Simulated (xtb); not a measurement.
**Geometry relaxation of CH$_{6}$NOPSi (part 1 of 5)**

- system: CH$_{6}$NOPSi, SMILES NC(=O)[SiH2]P
- method: GFN1-xTB (xtb 6.7.1 later snapshot)

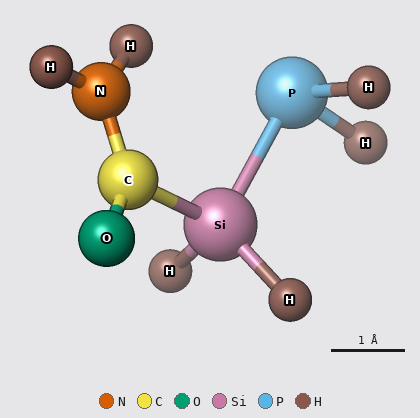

Fig. 1: The starting structure (ball-and-stick view, seen at a tilt). Bond lengths as drawn: C–N 1.27 Å, C–O 1.20 Å, C–Si 1.94 Å, H–N 0.98 to 1.05 Å, H–P 1.40 to 1.52 Å, H–Si 1.44 to 1.54 Å and P–Si 2.24 Å.

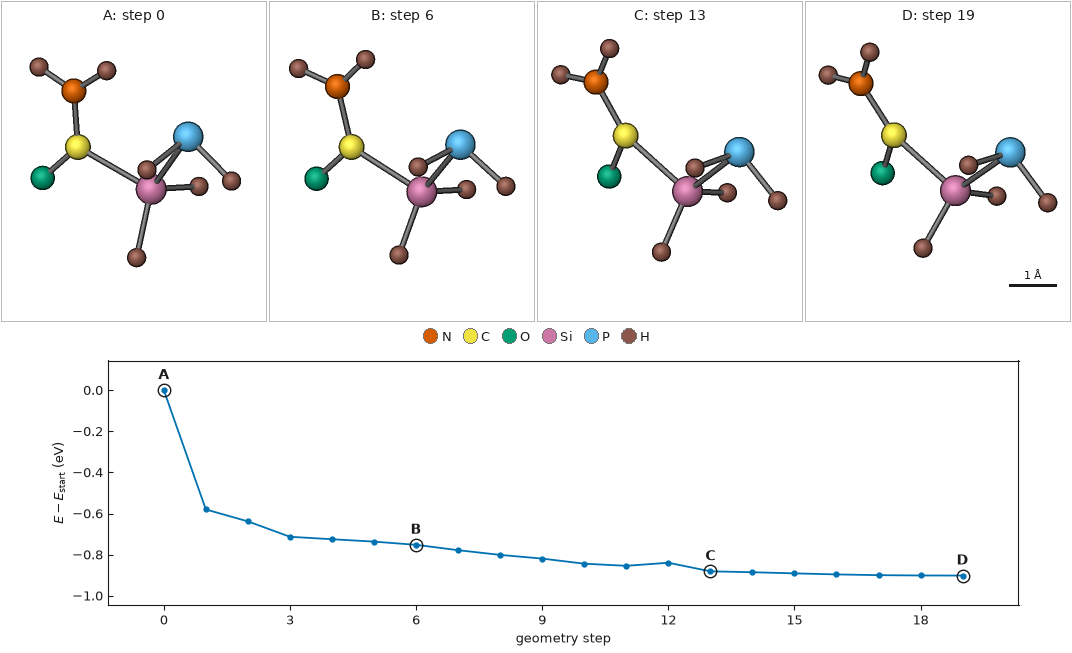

Fig. 2: Frames of the relaxation (ball-and-stick view, seen at a tilt) above the curves, on which the letters mark them (steps are counted from 0).

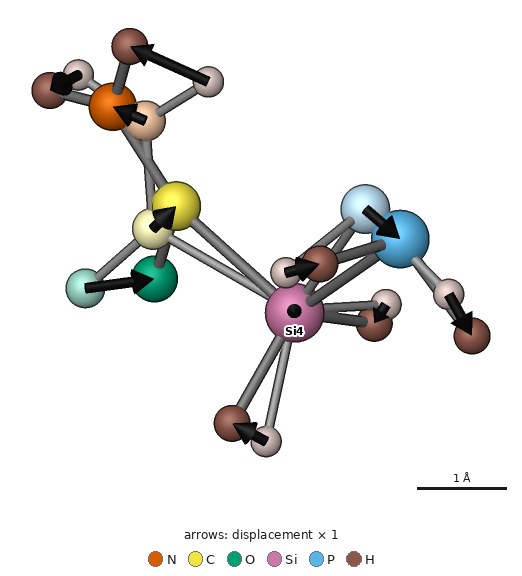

Fig. 3: Start (faint) and end (solid) with the displacements as black arrows, at true length (ball-and-stick view, seen at a tilt). The two geometries are laid on each other by the best rigid fit. After 19 geometry steps the energy has fallen by 0.902 eV. The largest move after the best rigid fit is that of H7, 0.97 Å. Largest moves by element: H 0.97 Å, O 0.80 Å, P 0.53 Å, C 0.41 Å, N 0.41 Å, Si 0.14 Å. Among the contacts that change: P5–H10 1.516 → 1.399 Å, Si4–H8 1.541 → 1.451 Å, C2–O3 1.196 → 1.268 Å, N1–C2 1.271 → 1.334 Å. Among the angles that change: N1–C2–Si4 114.8° → 153.3°, O3–C2–Si4 115.2° → 86.8°, H10–P5–H11 83.2° → 93.3°. (Atoms are counted from 1 in the order of the input.)

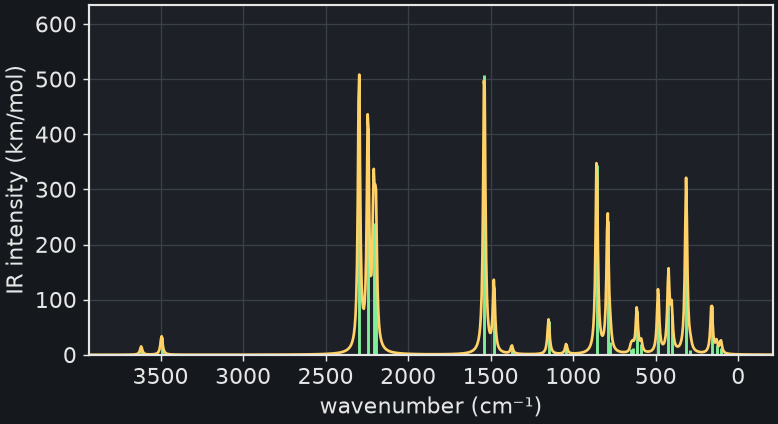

Fig. 4: Harmonic infrared spectrum, unscaled: sticks (degenerate modes added up, dark ones marked on the axis) with a Lorentzian envelope of 16 cm⁻¹ full width, scaled to the tallest stick. 27 modes from 104 to 3617 cm⁻¹, none imaginary. The strongest line is at 1539 cm⁻¹ (508 km/mol).

These pictures come from the run below.

**Input (coord)**
```
$coord
      1.585423526777      2.567381912917      1.769709618451  n
      0.950570035209      0.372597299992      2.510576745610  c
      1.566526265531     -0.769288608074      4.360580827096  o
     -1.276869045148     -1.430938416089      0.238407847883  si
     -0.893727073381      0.326809235993     -3.589818232645  p
      2.616382511328      3.589496979204      2.906757827638  h
      1.029749559831      3.271285997078      0.001001554846  h
     -0.725654831856     -4.287335042506      0.363847868035  h
     -3.881837610684     -1.048287773114      0.951760562668  h
      1.373320666549     -1.281366593325     -4.286465768489  h
     -2.230613820247     -1.536914257158     -4.925797910972  h
$end
```

**File xtb.inp**
```
$chrg 0
$spin 0
$end
```

Launched with:
```bash
xtb coord --ohess loose --input xtb.inp --gfn 1 | tee coord.out
```

**The program's output**
```
* xtb version 6.7.1
   ID    Z sym.   atoms
    1    7 n      1
    2    6 c      2
    3    8 o      3
    4   14 si     4
    5   15 p      5
    6    1 h      6-11

           -------------------------------------------------
          |                Calculation Setup                |
           -------------------------------------------------

          program call               : xtb coord --ohess loose --input xtb.inp --gfn 1
          coordinate file            : coord
          omp threads                :                     1

           -------------------------------------------------
          |                 G F N 1 - x T B                 |
           -------------------------------------------------

      * Hamiltonian:
        H0-scaling (s, p, d)           1.850000    2.250000    2.000000
        zeta-weighting                 0.000000
      * Dispersion:
        s8                             2.400000
        a1                             0.630000
        a2                             5.000000
        s9                             0.000000
      * Repulsion:
        kExp                           1.500000
        rExp                           1.000000
      * Coulomb:
        alpha                          2.000000
        third order                    atomic
        anisotropic                    false
      * Halogen bond correction:
        rad-scale                      1.300000
        damping                        0.440000

          ...................................................
          :                      SETUP                      :
          :.................................................:
          :  # basis functions                  44          :
          :  # atomic orbitals                  42          :
          :  # shells                           24          :
          :  # electrons                        30          :
          :  # halogen bonds                     0          :
          :  max. iterations                   250          :
          :  Hamiltonian                  GFN1-xTB          :
          :  restarted?                      false          :
          :  GBSA solvation                  false          :
          :  PC potential                    false          :
          :  electronic temp.          300.0000000     K    :
          :  accuracy                    1.0000000          :
          :  -> integral cutoff          0.2500000E+02      :
          :  -> integral neglect         0.1000000E-07      :
          :  -> SCF convergence          0.1000000E-05 Eh   :
          :  -> wf. convergence          0.2000000E-04 e    :
          :  Broyden damping             0.4000000          :
          :  net charge                          0          :
          :  unpaired electrons                  0          :
          ...................................................

 iter      E             dE          RMSdq      gap      omega  full diag
   1    -17.7636155 -0.177636E+02  0.615E+00    3.97       0.0  T
   2    -17.8666978 -0.103082E+00  0.387E+00    3.52       1.0  T
   3    -17.8635313  0.316655E-02  0.197E+00    3.56       1.0  T
   4    -17.8780216 -0.144904E-01  0.585E-01    3.70       1.0  T
   5    -17.8837367 -0.571510E-02  0.712E-02    3.65       1.0  T
   6    -17.8837854 -0.486516E-04  0.143E-02    3.66       2.1  T
   7    -17.8837867 -0.134338E-05  0.329E-03    3.65       9.2  T
   8    -17.8837868 -0.859829E-07  0.794E-04    3.65      38.0  T
   9    -17.8837868 -0.822194E-09  0.308E-04    3.65      98.0  T
  10    -17.8837868 -0.715001E-09  0.877E-05    3.65     343.8  T
  11    -17.8837868 -0.197105E-10  0.316E-05    3.65     952.7  T

   *** convergence criteria satisfied after 11 iterations ***

         #    Occupation            Energy/Eh            Energy/eV
      -------------------------------------------------------------
         1        2.0000           -0.8143707             -22.1602
       ...           ...                  ...                  ...
         9        2.0000           -0.5191485             -14.1267
        10        2.0000           -0.4985775             -13.5670
        11        2.0000           -0.4885688             -13.2946
        12        2.0000           -0.4664563             -12.6929
        13        2.0000           -0.4626862             -12.5903
        14        2.0000           -0.4188629             -11.3978
        15        2.0000           -0.3862071             -10.5092 (HOMO)
        16                         -0.2519166              -6.8550 (LUMO)
        17                         -0.2265745              -6.1654
        18                         -0.2039950              -5.5510
        19                         -0.1817730              -4.9463
        20                         -0.1687856              -4.5929
       ...                                ...                  ...
        42                          1.4285506              38.8728
      -------------------------------------------------------------
                  HL-Gap            0.1342905 Eh            3.6542 eV
             Fermi-level           -0.3190619 Eh           -8.6821 eV

 SCC (total)                   0 d,  0 h,  0 min,  0.008 sec
 SCC setup                      ...        0 min,  0.000 sec (  0.741%)
 Dispersion                     ...        0 min,  0.000 sec (  0.356%)
 classical contributions        ...        0 min,  0.000 sec (  0.075%)
 integral evaluation            ...        0 min,  0.002 sec ( 22.016%)
 iterations                     ...        0 min,  0.003 sec ( 35.514%)
 molecular gradient             ...        0 min,  0.003 sec ( 39.791%)
 printout                       ...        0 min,  0.000 sec (  1.399%)

         :::::::::::::::::::::::::::::::::::::::::::::::::::::
         ::                     SUMMARY                     ::
         :::::::::::::::::::::::::::::::::::::::::::::::::::::
         :: total energy             -17.720691484024 Eh    ::
         :: gradient norm              0.176384414578 Eh/a0 ::
         :: HOMO-LUMO gap              3.654230006863 eV    ::
         ::.................................................::
         :: SCC energy               -17.883786820838 Eh    ::
         :: -> electrostatic           0.068088339742 Eh    ::
         :: repulsion energy           0.167489273761 Eh    ::
         :: dispersion energy         -0.004393936947 Eh    ::
         :: halogen bond corr.         0.000000000000 Eh    ::
         :: add. restraining           0.000000000000 Eh    ::
         :: total charge              -0.000000000000 e     ::
         :::::::::::::::::::::::::::::::::::::::::::::::::::::

      -----------------------------------------------------------
     |                   =====================                   |
     |                        A N C O P T                        |
     |                   =====================                   |
     |               Approximate Normal Coordinate               |
     |                Rational Function Optimizer                |
      -----------------------------------------------------------

          ...................................................
          :                      SETUP                      :
          :.................................................:
          :   optimization level             loose          :
          :   max. optcycles                   200          :
          :   ANC micro-cycles                  20          :
          :   degrees of freedom                27          :
          :.................................................:
          :   RF solver                   davidson          :
          :   write xtbopt.log                true          :
          :   linear?                        false          :
          :   energy convergence         0.5000000E-04 Eh   :
          :   grad. convergence          0.4000000E-02 Eh/α :
          :   maximum RF displ.          1.0000000          :
          :   Hlow (freq-cutoff)         0.1000000E-01      :
          :   Hmax (freq-cutoff)         5.0000000          :
          :   S6 in model hess.         20.0000000          :
          ...................................................

generating ANC from exact Hessian ...
Using Lindh-Hessian (1995)
 Shifting diagonal of input Hessian by    1.0175797665215206E-002
 Lowest  eigenvalues of input Hessian
    0.010000    0.000000    0.000000    0.000000    0.000000    0.000000
    0.000000    0.010250    0.011185    0.012079    0.013128    0.015334
    0.016944    0.020864    0.021356    0.024770    0.029976    0.045236
 Highest eigenvalues
    0.584252    0.637796    0.944876    1.555496    2.040668    2.579777

........................................................................
.............................. CYCLE    1 ..............................
........................................................................

 iter      E             dE          RMSdq      gap      omega  full diag
   1    -17.8837868 -0.178838E+02  0.329E-06    3.65       0.0  T
   2    -17.8837868 -0.532907E-13  0.161E-06    3.65   18675.7  T
   3    -17.8837868 -0.355271E-13  0.913E-07    3.65   33013.5  T
     SCC iter.                  ...        0 min,  0.001 sec
     gradient                   ...        0 min,  0.003 sec
 * total energy  :   -17.7206915 Eh     change       -0.1043432E-10 Eh
   gradient norm :     0.1763846 Eh/α   predicted     0.0000000E+00 (-100.00%)
   displ. norm   :     0.3925615 α      lambda       -0.3501013E-01
   maximum displ.:     0.2684857 α      in ANC's #9, #8, #20, ...

........................................................................
.............................. CYCLE    2 ..............................
........................................................................

 iter      E             dE          RMSdq      gap      omega  full diag
   1    -17.8869957 -0.178870E+02  0.240E-01    3.49       0.0  T
   2    -17.8875251 -0.529393E-03  0.169E-01    3.55       1.0  T
   3    -17.8876099 -0.847619E-04  0.726E-02    3.54       1.0  T
   4    -17.8876115 -0.163001E-05  0.379E-02    3.54       1.0  T
   5    -17.8876201 -0.859856E-05  0.101E-02    3.54       3.0  T
   6    -17.8876215 -0.133085E-05  0.156E-03    3.54      19.4  T
   7    -17.8876215 -0.492416E-08  0.538E-04    3.54      56.0  T
   8    -17.8876215 -0.215189E-08  0.106E-04    3.54     283.9  T
   9    -17.8876215 -0.217106E-10  0.484E-05    3.54     622.9  T
     SCC iter.                  ...        0 min,  0.002 sec
     gradient                   ...        0 min,  0.003 sec
 * total energy  :   -17.7420221 Eh     change       -0.2133057E-01 Eh
   gradient norm :     0.0608070 Eh/α   predicted    -0.2020268E-01 (  -5.29%)
   displ. norm   :     0.3782423 α      lambda       -0.1043729E-01
   maximum displ.:     0.2752465 α      in ANC's #9, #5, #20, ...

........................................................................
.............................. CYCLE    3 ..............................
........................................................................

 iter      E             dE          RMSdq      gap      omega  full diag
   1    -17.8910400 -0.178910E+02  0.183E-01    3.43       0.0  T
   2    -17.8912884 -0.248407E-03  0.993E-02    3.47       1.0  T
   3    -17.8913174 -0.290489E-04  0.489E-02    3.46       1.0  T
   4    -17.8913200 -0.262313E-05  0.116E-02    3.47       2.6  T
   5    -17.8913202 -0.192767E-06  0.287E-03    3.47      10.5  T
   6    -17.8913203 -0.141310E-07  0.128E-03    3.47      23.6  T
   7    -17.8913203 -0.236560E-07  0.275E-04    3.47     109.5  T
   8    -17.8913203 -0.421142E-09  0.643E-05    3.47     468.9  T
   9    -17.8913203 -0.283009E-10  0.202E-05    3.47    1495.3  T
     SCC iter.                  ...        0 min,  0.002 sec
     gradient                   ...        0 min,  0.003 sec
 * total energy  :   -17.7441496 Eh     change       -0.2127553E-02 Eh
   gradient norm :     0.0438170 Eh/α   predicted    -0.5965262E-02 ( 180.38%)
   displ. norm   :     0.2752009 α      lambda       -0.5072190E-02
   maximum displ.:     0.2036948 α      in ANC's #9, #5, #1, ...
```

Time and hardware: the xtb run behind this (11 atoms in its input) took 0.59 s (wall time) on one thread of Arm Neoverse V2. The host was shared with other jobs.
